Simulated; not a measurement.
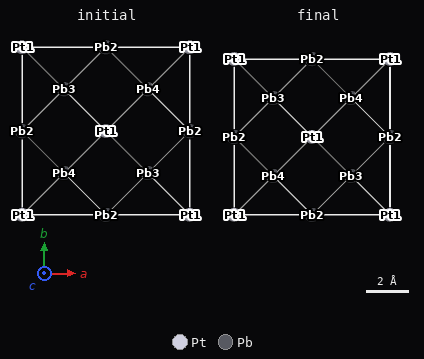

The structure of a crystal of PtPb$_{3}$ (built on the BiF3 (D0_3)_225 type) (coarse preliminary run) before (left) and after (right) a relaxation, at one scale.

The picture is a ball-and-stick view of the conventional cell (4 times the calculation's cell), seen along the c axis. Lengths and directions refer to the drawn axes.

Case: BiF3 (D0_3) type (Fm-3m, No. 225).

All numbers below come from an electronic-structure code, DFT PBE, scalar-relativistic, plane waves, PAW. Settings: plane-wave cutoff 420 eV; k-point mesh 4 × 4 × 4; occupations gaussian; smearing width 0.1 eV; no spin polarisation; cell and atoms relaxed; force threshold 0.04 eV/Å; at most 70 steps.

Question: Describe what moved and what it gained.

Answer: No atom moves by more than 0.005 Å relative to the cell. The volume changes by −19.6 %, with a = b = c 8.057 → 7.492 Å (−7.0 %). Near-neighbour distances that change, for instance: Pt1–Pb3 3.489 → 3.244 Å, Pb2–Pb3 3.489 → 3.244 Å. The space group stays Fm-3m (No. 225). The energy falls by 193 meV per atom in 3 accepted moves (4 points after the start). All forces vanish by symmetry, so only the cell relaxes. Pressure: −7.64 GPa at the start and −0.13 GPa at the end. The SCF was repeated once at an unchanged geometry on a basis and grid sized afresh for the cell, which shifted the energy by 0.8 meV per atom at most. The run took 6.3 s on 1 thread of Intel(R) Xeon(R) 6975P-C (Granite Rapids), with other jobs on the host, peak memory 0.43 GiB.
